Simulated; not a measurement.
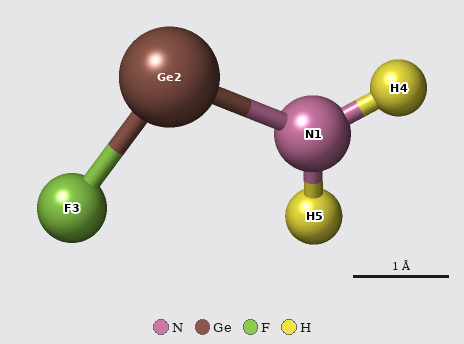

The structure as given in the input (ball-and-stick view, seen at a tilt; atoms are numbered from 1 in the order of the input). Sticks mark near contacts.

# Nudged elastic band of GeNH2F

System: GeNH2F, SMILES [NH2][Ge][F].
Method: RKS BLYP-D4/def2-SVP.

It belongs to a series of runs on one base structure; here: band between the two ends. Figures and captions count atoms from 1; the log counts them from 0 in places.

**The program's output**
```
Engine: dft, aarch64-unknown-linux-gnu
Functional definition: BLYP
  parameter beta = 0.0042
  parameter a = 0.04918
  parameter b = 0.132
  parameter c = 0.2533
  parameter d = 0.349
  exchange = b88_x(beta = beta)
  correlation = lyp_c(a = a, b = b, c = c, d = d)
787 factors; their error is unknown
mean field evaluation 1: about -60738.3760 eV, gradient 7.7e1 eV
mean field evaluation 2: about -60669.4455 eV, gradient 1.6e2 eV
mean field evaluation 4: about -60748.0374 eV, gradient 2.7e1 eV
mean field evaluation 8: about -60749.7283 eV, gradient 8.4e-2 eV
mean field evaluation 16: about -60749.6692 eV, gradient 1.0e-5 eV
mean field -60749.66922034 eV, -2232.5091662429 hartree, gradient 1.0e-5 eV, S^2 0.000000; 0 other end points of the search recorded, 0 dependent functions left out
the calculation of the forces begins
reference -60749.66947431 eV, -2232.5091755760 hartree; 25, 25 occupied and 45, 45 virtual orbitals, 787 factors
787 factors; their error is unknown
mean field evaluation 32: about -60749.6692 eV, gradient 7.4e-5 eV
mean field -60749.66921366 eV, -2232.5091659974 hartree, gradient 1.0e-5 eV, S^2 0.000000; 0 other end points of the search recorded, 0 dependent functions left out
[... from here on the field's lines of each further geometry are left out, up to the last ...]
NEB iter   1: max|band force component| = 7.352e-1 eV/Å  barrier→ = 0.8358 eV  barrier← = 0.8358 eV  CI = image 4  Δτ_max = 0.0111 Å  (241 SCF iters)
NEB iter   2: max|band force component| = 4.762e-1 eV/Å  barrier→ = 0.8232 eV  barrier← = 0.8232 eV  CI = image 4  Δτ_max = 0.0177 Å  (202 SCF iters)
NEB iter   3: max|band force component| = 4.439e-1 eV/Å  barrier→ = 0.8041 eV  barrier← = 0.8041 eV  CI = image 4  Δτ_max = 0.0078 Å  (200 SCF iters)
NEB iter   4: max|band force component| = 4.481e-1 eV/Å  barrier→ = 0.7946 eV  barrier← = 0.7946 eV  CI = image 4  Δτ_max = 0.0076 Å  (203 SCF iters)
NEB iter   5: max|band force component| = 4.269e-1 eV/Å  barrier→ = 0.7871 eV  barrier← = 0.7871 eV  CI = image 4  Δτ_max = 0.0145 Å  (206 SCF iters)
NEB iter   6: max|band force component| = 3.980e-1 eV/Å  barrier→ = 0.7733 eV  barrier← = 0.7733 eV  CI = image 4  Δτ_max = 0.0210 Å  (204 SCF iters)
NEB iter   7: max|band force component| = 3.719e-1 eV/Å  barrier→ = 0.7553 eV  barrier← = 0.7553 eV  CI = image 4  Δτ_max = 0.0274 Å  (203 SCF iters)
NEB iter   8: max|band force component| = 3.393e-1 eV/Å  barrier→ = 0.7359 eV  barrier← = 0.7359 eV  CI = image 4  Δτ_max = 0.0331 Å  (199 SCF iters)
NEB iter   9: max|band force component| = 2.749e-1 eV/Å  barrier→ = 0.7175 eV  barrier← = 0.7175 eV  CI = image 4  Δτ_max = 0.0373 Å  (200 SCF iters)
NEB iter  10: max|band force component| = 2.185e-1 eV/Å  barrier→ = 0.7027 eV  barrier← = 0.7027 eV  CI = image 4  Δτ_max = 0.0430 Å  (204 SCF iters)
NEB iter  11: max|band force component| = 1.904e-1 eV/Å  barrier→ = 0.6935 eV  barrier← = 0.6935 eV  CI = image 4  Δτ_max = 0.0036 Å  (202 SCF iters)
NEB iter  12: max|band force component| = 1.792e-1 eV/Å  barrier→ = 0.6921 eV  barrier← = 0.6921 eV  CI = image 4  Δτ_max = 0.0032 Å  (206 SCF iters)
NEB iter  13: max|band force component| = 1.731e-1 eV/Å  barrier→ = 0.6909 eV  barrier← = 0.6909 eV  CI = image 4  Δτ_max = 0.0064 Å  (184 SCF iters)
NEB iter  14: max|band force component| = 1.625e-1 eV/Å  barrier→ = 0.6885 eV  barrier← = 0.6885 eV  CI = image 4  Δτ_max = 0.0093 Å  (203 SCF iters)
NEB iter  15: max|band force component| = 1.486e-1 eV/Å  barrier→ = 0.6852 eV  barrier← = 0.6852 eV  CI = image 4  Δτ_max = 0.0119 Å  (211 SCF iters)
NEB iter  16: max|band force component| = 1.322e-1 eV/Å  barrier→ = 0.6812 eV  barrier← = 0.6812 eV  CI = image 4  Δτ_max = 0.0143 Å  (207 SCF iters)
NEB iter  17: max|band force component| = 1.354e-1 eV/Å  barrier→ = 0.6766 eV  barrier← = 0.6766 eV  CI = image 4  Δτ_max = 0.0026 Å  (206 SCF iters)
NEB iter  18: max|band force component| = 1.288e-1 eV/Å  barrier→ = 0.6759 eV  barrier← = 0.6759 eV  CI = image 4  Δτ_max = 0.0026 Å  (168 SCF iters)
NEB iter  19: max|band force component| = 1.275e-1 eV/Å  barrier→ = 0.6752 eV  barrier← = 0.6752 eV  CI = image 4  Δτ_max = 0.0023 Å  (160 SCF iters)
NEB iter  20: max|band force component| = 1.228e-1 eV/Å  barrier→ = 0.6745 eV  barrier← = 0.6745 eV  CI = image 4  Δτ_max = 0.0024 Å  (158 SCF iters)
NEB iter  21: max|band force component| = 1.209e-1 eV/Å  barrier→ = 0.6739 eV  barrier← = 0.6739 eV  CI = image 4  Δτ_max = 0.0022 Å  (157 SCF iters)
NEB iter  22: max|band force component| = 1.173e-1 eV/Å  barrier→ = 0.6732 eV  barrier← = 0.6732 eV  CI = image 4  Δτ_max = 0.0045 Å  (159 SCF iters)
NEB iter  23: max|band force component| = 1.117e-1 eV/Å  barrier→ = 0.6720 eV  barrier← = 0.6720 eV  CI = image 4  Δτ_max = 0.0066 Å  (190 SCF iters)
NEB iter  24: max|band force component| = 1.047e-1 eV/Å  barrier→ = 0.6703 eV  barrier← = 0.6703 eV  CI = image 4  Δτ_max = 0.0086 Å  (202 SCF iters)
NEB iter  25: max|band force component| = 9.476e-2 eV/Å  barrier→ = 0.6681 eV  barrier← = 0.6681 eV  CI = image 4  Δτ_max = 0.0103 Å  (200 SCF iters)
NEB iter  26: max|band force component| = 8.199e-2 eV/Å  barrier→ = 0.6658 eV  barrier← = 0.6658 eV  CI = image 4  Δτ_max = 0.0119 Å  (200 SCF iters)
NEB iter  27: max|band force component| = 7.316e-2 eV/Å  barrier→ = 0.6634 eV  barrier← = 0.6634 eV  CI = image 4  Δτ_max = 0.0146 Å  (208 SCF iters)
NEB iter  28: max|band force component| = 6.642e-2 eV/Å  barrier→ = 0.6609 eV  barrier← = 0.6609 eV  CI = image 4  Δτ_max = 0.0173 Å  (210 SCF iters)
NEB iter  29: max|band force component| = 6.900e-2 eV/Å  barrier→ = 0.6586 eV  barrier← = 0.6586 eV  CI = image 4  Δτ_max = 0.0021 Å  (206 SCF iters)
NEB iter  30: max|band force component| = 7.095e-2 eV/Å  barrier→ = 0.6584 eV  barrier← = 0.6584 eV  CI = image 4  Δτ_max = 0.0034 Å  (156 SCF iters)
NEB iter  31: max|band force component| = 4.701e-2 eV/Å  barrier→ = 0.6582 eV  barrier← = 0.6582 eV  CI = image 4  Δτ_max = 0.0048 Å  (168 SCF iters)
NEB iter  32: max|band force component| = 5.807e-2 eV/Å  barrier→ = 0.6578 eV  barrier← = 0.6578 eV  CI = image 4  Δτ_max = 0.0064 Å  (205 SCF iters)
NEB iter  33: max|band force component| = 6.383e-2 eV/Å  barrier→ = 0.6574 eV  barrier← = 0.6574 eV  CI = image 4  Δτ_max = 0.0072 Å  (211 SCF iters)
NEB iter  34: max|band force component| = 7.134e-2 eV/Å  barrier→ = 0.6570 eV  barrier← = 0.6570 eV  CI = image 4  Δτ_max = 0.0080 Å  (207 SCF iters)
NEB iter  35: max|band force component| = 6.039e-2 eV/Å  barrier→ = 0.6567 eV  barrier← = 0.6567 eV  CI = image 4  Δτ_max = 0.0093 Å  (208 SCF iters)
NEB iter  36: max|band force component| = 1.034e-1 eV/Å  barrier→ = 0.6563 eV  barrier← = 0.6563 eV  CI = image 4  Δτ_max = 0.0039 Å  (210 SCF iters)
NEB iter  37: max|band force component| = 2.019e-1 eV/Å  barrier→ = 0.6563 eV  barrier← = 0.6563 eV  CI = image 4  Δτ_max = 0.0021 Å  (184 SCF iters)
NEB iter  38: max|band force component| = 4.752e-2 eV/Å  barrier→ = 0.6563 eV  barrier← = 0.6563 eV  CI = image 4  Δτ_max = 0.0025 Å  (153 SCF iters)
NEB iter  39: max|band force component| = 1.451e-1 eV/Å  barrier→ = 0.6563 eV  barrier← = 0.6563 eV  CI = image 4  Δτ_max = 0.0004 Å  (163 SCF iters)
NEB iter  40: max|band force component| = 1.177e-1 eV/Å  barrier→ = 0.6563 eV  barrier← = 0.6563 eV  CI = image 4  Δτ_max = 0.0006 Å  (125 SCF iters)
NEB iter  41: max|band force component| = 6.817e-2 eV/Å  barrier→ = 0.6563 eV  barrier← = 0.6563 eV  CI = image 4  Δτ_max = 0.0008 Å  (131 SCF iters)
the calculation of the forces begins
reference -60749.57811319 eV, -2232.5058181169 hartree; 25, 25 occupied and 45, 45 virtual orbitals, 787 factors
787 factors; their error is unknown
mean field evaluation 2144: about -60749.0717 eV, gradient 1.4e0 eV
mean field -60749.01513244 eV, -2232.4851289559 hartree, gradient 2.0e-5 eV, S^2 0.000000; 1 other end points of the search recorded, 0 dependent functions left out
the calculation of the forces begins
reference -60749.01538599 eV, -2232.4851382736 hartree; 25, 25 occupied and 45, 45 virtual orbitals, 787 factors
NEB iter  42: max|band force component| = 1.921e-2 eV/Å  barrier→ = 0.6563 eV  barrier← = 0.6563 eV  CI = image 4  Δτ_max = 0.0000 Å  (323 SCF iters)
```

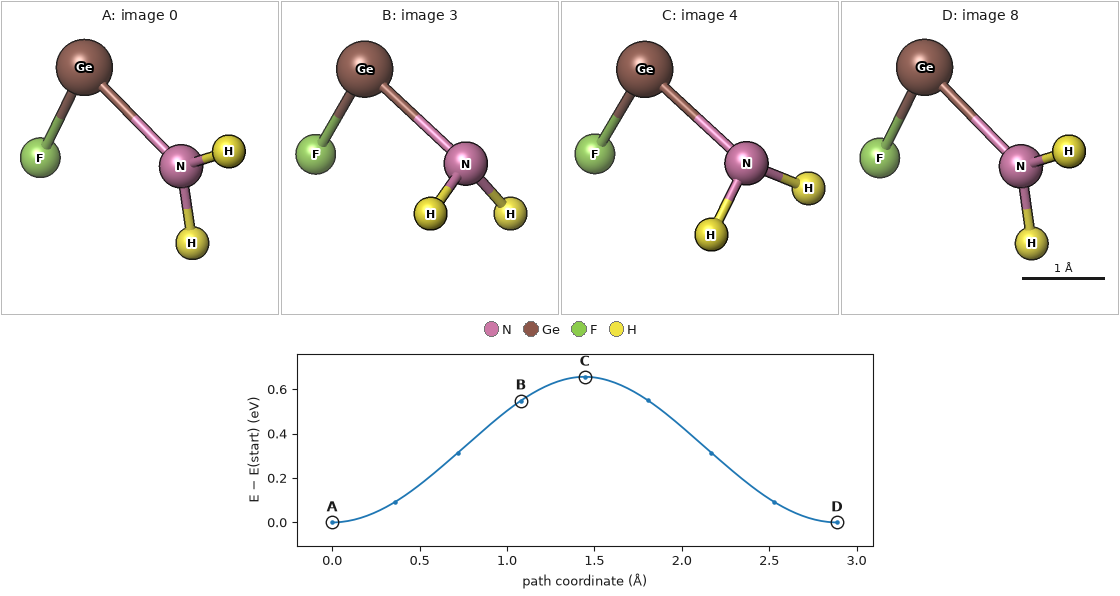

Images of the last band (counted from 0; ball-and-stick, seen at a tilt) above the energy along the path; the line is a cubic interpolation that uses the forces. The highest image is number 4, 0.656 eV above the start and 0.656 eV above the end (the climbing image); start and end have the same energy. The path is 2.89 Å long. The band converged in 42 iterations.

```
Total energy: -60749.17951359 eV, -2232.4911698517 hartree
Atom 0 at    -0.803806     0.222265    -0.186930 Å, force    -0.008366     0.001288     0.002250 eV/Å
Atom 1 at     0.231038    -0.570570     1.192208 Å, force    -0.003744     0.000207     0.000127 eV/Å
Atom 2 at     1.878966    -0.585014     0.462924 Å, force    -0.007415     0.005142    -0.008284 eV/Å
Atom 3 at    -0.481128     1.172602    -0.437733 Å, force     0.009369    -0.004745     0.002063 eV/Å
Atom 4 at    -0.775070    -0.312883    -1.071769 Å, force     0.010156    -0.001891     0.003845 eV/Å
Dipole moment:    -0.166600     0.062144    -0.068603 e Å
this run last wrote the band of iteration 42 to [file]
```

**The last band as extended XYZ (Å, eV, eV/Å)**
```
5
Properties=species:S:1:pos:R:3:forces:R:3 image=0 energy=-60749.83557
N    -0.4868    0.3542   -0.2059   -0.0040   0.0030   0.0003
Ge    0.4473   -0.3115    1.2411   -0.0037   0.0028  -0.0022
F     1.6256   -1.2246    0.2400    0.0036  -0.0028  -0.0013
H    -1.3031    0.9705   -0.1391    0.0037  -0.0029  -0.0001
H    -0.2330    0.1378   -1.1774    0.0004  -0.0002   0.0034
5
Properties=species:S:1:pos:R:3:forces:R:3 image=1 energy=-60749.74391
N    -0.5790    0.2543   -0.2215    0.1362   0.0594  -0.0042
Ge    0.3834   -0.3577    1.2389    0.1045   0.1608   0.0341
F     1.7153   -1.1081    0.2990   -0.1022  -0.1954  -0.0403
H    -1.1170    1.1247   -0.1637   -0.2906  -0.1109   0.0104
H    -0.3527    0.0132   -1.1940    0.1520   0.0860  -0.0001
5
Properties=species:S:1:pos:R:3:forces:R:3 image=2 energy=-60749.52185
N    -0.6890    0.1924   -0.2145    0.1519  -0.0128  -0.0325
Ge    0.3297   -0.4022    1.2364    0.1226   0.2630   0.0719
F     1.7908   -0.9353    0.3377   -0.1083  -0.3069  -0.0696
H    -0.9078    1.1965   -0.2325   -0.4261  -0.0456   0.0675
H    -0.4737   -0.1251   -1.1684    0.2599   0.1023  -0.0373
5
Properties=species:S:1:pos:R:3:forces:R:3 image=3 energy=-60749.28616
N    -0.7726    0.1859   -0.2007    0.0393  -0.0573  -0.0311
Ge    0.2769   -0.4758    1.2227    0.0638   0.2259   0.0877
F     1.8469   -0.7554    0.3890   -0.0600  -0.2425  -0.0873
H    -0.6889    1.2076   -0.3250   -0.2915   0.0284   0.0842
H    -0.6123   -0.2360   -1.1273    0.2483   0.0455  -0.0535
5
Properties=species:S:1:pos:R:3:forces:R:3 image=4 energy=-60749.17926
N    -0.8038    0.2223   -0.1869   -0.0084   0.0013   0.0022
Ge    0.2310   -0.5706    1.1922   -0.0037   0.0002   0.0001
F     1.8790   -0.5850    0.4629   -0.0074   0.0051  -0.0083
H    -0.4811    1.1726   -0.4377    0.0094  -0.0047   0.0021
H    -0.7751   -0.3129   -1.0718    0.0102  -0.0019   0.0038
5
Properties=species:S:1:pos:R:3:forces:R:3 image=5 energy=-60749.28577
N    -0.7531    0.2586   -0.1913    0.0623   0.0447   0.0133
Ge    0.2057   -0.6622    1.1500   -0.0284  -0.2265  -0.1034
F     1.8961   -0.4473    0.5717    0.0354   0.2352   0.1144
H    -0.3146    1.1121   -0.5675    0.2244  -0.0765  -0.0990
H    -0.9842   -0.3349   -1.0041   -0.2938   0.0231   0.0746
5
Properties=species:S:1:pos:R:3:forces:R:3 image=6 energy=-60749.52102
N    -0.6653    0.2526   -0.2253    0.1479  -0.0325  -0.0306
Ge    0.1972   -0.7308    1.1112    0.0104  -0.2621  -0.1450
F     1.8959   -0.3251    0.6914    0.0131   0.2831   0.1741
H    -0.1791    1.0217   -0.7036    0.2160  -0.1309  -0.1276
H    -1.1988   -0.2921   -0.9150   -0.3876   0.1425   0.1291
5
Properties=species:S:1:pos:R:3:forces:R:3 image=7 energy=-60749.74357
N    -0.5748    0.1979   -0.2866    0.1009  -0.0909  -0.0570
Ge    0.2022   -0.7935    1.0726    0.0303  -0.1658  -0.1005
F     1.8829   -0.2275    0.7985   -0.0179   0.1907   0.1177
H    -0.0760    0.9152   -0.8266    0.1117  -0.1122  -0.0780
H    -1.3844   -0.1657   -0.7993   -0.2250   0.1783   0.1179
5
Properties=species:S:1:pos:R:3:forces:R:3 image=8 energy=-60749.83557
N    -0.4874    0.3535   -0.2060    0.0005  -0.0002   0.0028
Ge    0.4451   -0.3134    1.2414   -0.0038   0.0026  -0.0014
F     1.6277   -1.2211    0.2403    0.0035  -0.0024  -0.0011
H    -0.2300    0.1399   -1.1770   -0.0005   0.0001  -0.0001
H    -1.3055    0.9675   -0.1400    0.0004  -0.0001  -0.0002
```

The run was set up as follows.

**Input file**
```yaml
crystal:
  periodic: [false, false, false]
  atoms:
    - { symbol: "N", position_ang: [-0.486816, 0.354171, -0.205919] }
    - { symbol: Ge, position_ang: [0.447289, -0.311512, 1.241087] }
    - { symbol: F, position_ang: [1.625625, -1.22458, 0.239951] }
    - { symbol: H, position_ang: [-1.303138, 0.970517, -0.139065] }
    - { symbol: H, position_ang: [-0.23296, 0.137804, -1.177354] }
basis:
  gaussian: { orbitals: def2-SVP }
hamiltonian:
  xc: blyp
  dispersion: d4
neb:
  order_check: false
  images: 7
  f_tol: 0.03
  max_iterations: 60
  initial_path: idpp
  optimiser: fire
  climbing: immediate
  final_atoms:
    - { symbol: "N", position_ang: [-0.48735096, 0.35369134, -0.20586302] }
    - { symbol: Ge, position_ang: [0.44472136, -0.31438631, 1.24132004] }
    - { symbol: F, position_ang: [1.62761882, -1.2212825, 0.23988927] }
    - { symbol: H, position_ang: [-0.22958728, 0.14076156, -1.17695104] }
    - { symbol: H, position_ang: [-1.30540194, 0.96761591, -0.13969524] }
```

Command:
```bash
dft run input.yaml --threads 1 --pin off --max-ram 2048MiB --backend cpu --events-out ev --progress --plain --runs-dir out
```

**Key numbers**

- outcome: converged
- highest image above the start: 0.656 eV
- highest image above the end: 0.656 eV
- hardware: 1 thread of Arm Neoverse V2, 24 GiB of memory available, shared host
- wall time: 5.5 min
- peak memory: 0.12 GiB

**Remarks**

Whether the highest image is a saddle point, and of what order, was not checked.
